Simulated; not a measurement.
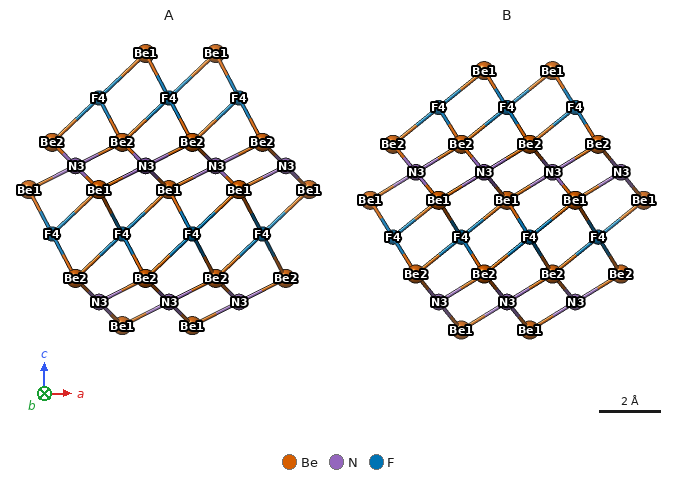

Two geometries of solid Be$_{2}$NF (a generated structure, set up in R-3m) (coarse preliminary run), drawn at one scale. One is the start of a relaxation, the other its converged end. Style: ball-and-stick. Shown: the atoms within 5.0 Å of the atom that moves most (axes of the conventional cell (3 times the calculation's cell)), along the b axis. Lengths and directions refer to the drawn axes.

These are results of an electronic-structure code, DFT PBEsol, scalar-relativistic, plane waves, PAW, not measurements. Set-up: plane-wave cutoff 420 eV; k-point mesh 9 × 9 × 9; occupations gaussian; smearing width 0.1 eV; no spin polarisation; cell and atoms relaxed; force threshold 0.05 eV/Å; at most 80 steps.

Which one is relaxed?

Answer. Structure A is the relaxed one. The energy falls by 218 meV per atom in 5 accepted moves (7 points after the start). Largest force component: 4.4 eV/Å at the start, 0.0013 eV/Å at the end. The pressure goes from 12.22 to 0.14 GPa. The SCF was repeated twice at an unchanged geometry on a basis and grid sized afresh for the cell, which shifted the energy by 5.5 meV per atom at most. The largest moves relative to the cell, 0.19 Å, are those of Be1 and Be2. Be1 goes along +c. N and F stay in place. The volume changes by +10.2 %, with a = b 2.599 → 2.663 Å (+2.5 %), c 12.807 → 13.436 Å (+4.9 %). Some distances before and after: Be1–F4 1.929 → 2.122 Å, Be1–N3 1.761 → 1.723 Å. Bond angles that change, for instance: Be1–N3–Be1 95.1° → 101.3°, N3–Be1–N3 95.1° → 101.3°, Be1–N3–Be2 84.9° → 78.7°. The space group stays R-3m (No. 166).

Timing: the PBEsol cell relaxation behind this (4 atoms in its input) took 15 s (wall time) on one thread (processor not recorded). The program was a development build.
